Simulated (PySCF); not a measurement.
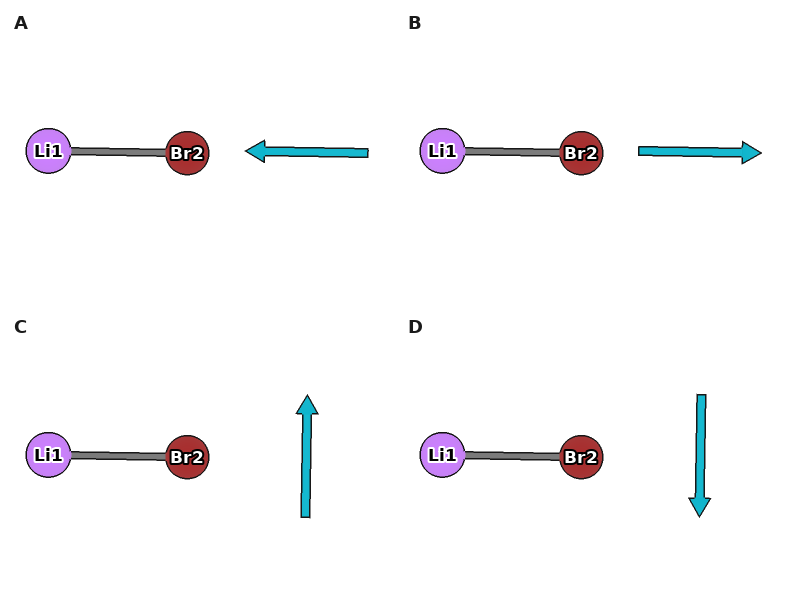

The same molecule four times, each with an arrow. Computed geometry: GFN2-xTB optimisation. No frequency run is at hand to confirm it as a minimum. Level of theory: B3LYP/def2-SVPD, gas phase (PySCF 2.14.0).

> Which arrow points along the dipole moment, from the negative to the positive end?

A. The dipole moment is 7.22 D; it points from the side of Br2 to the side of Li1 (the outermost atoms at the two ends).

The geometry is semi-empirical. Around Br, Li such bond lengths and angles can be off by a tenth of an ångström or more and by several degrees, and values that hang on the shape move with them.

The TDDFT B3LYP/def2-SVPD run behind this (2 atoms in its input) took 1.3 s (wall time) on one thread (processor not recorded).
